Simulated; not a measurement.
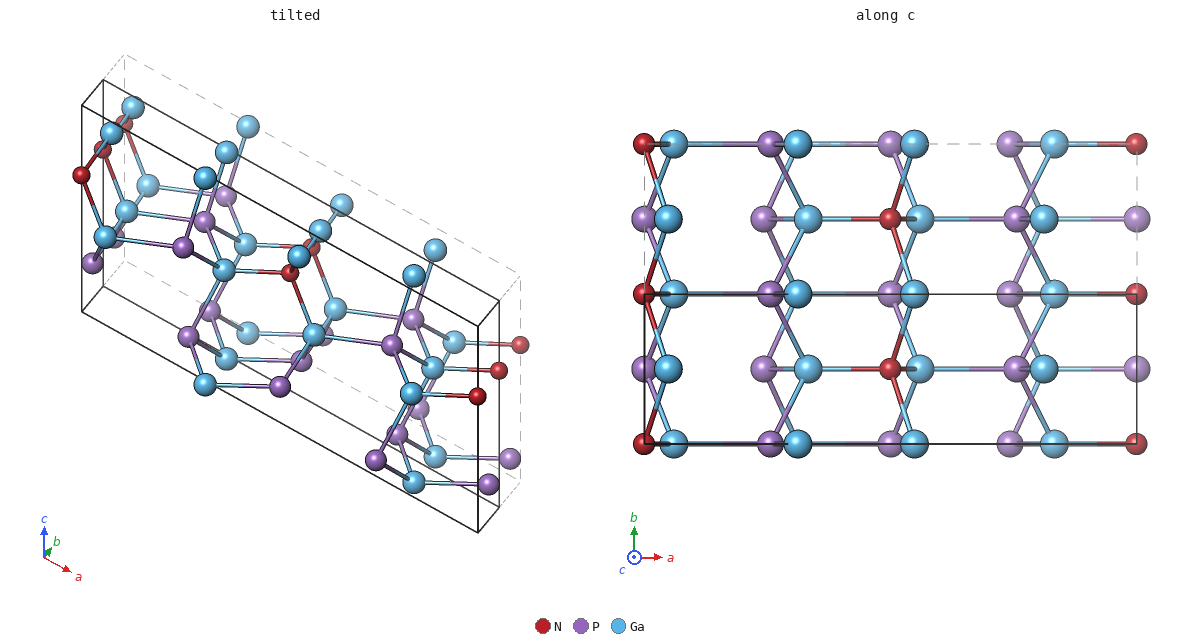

Figure: ball-and-stick view slightly off an axis and along the c axis. Solid lines give the conventional unit cell, repeated here 1×2×1 times.

Ga4P3N, space group Cm (No. 8), a = 13.69 Å, b = 3.69 Å, c = 6.37 Å, α = 90.00°, β = 117.68°, γ = 90.00°.

Level of theory and settings: difference of finished runs, DFT, HSE06, plane waves, PAW, a basis cut at 420 eV.

### What does the calculation say: metal or gapped?

A semiconductor at this level, with a gap of 0.27 eV.

The structure was taken from a structure type filled with these elements by a generator (whether the compound takes this form wasn't checked). Earlier steps of the study, as a rule a relaxation of our own, may have changed the cell and positions, so they can lie some per cent off the listed ones. The program was used for an electronic-structure calculation on it.
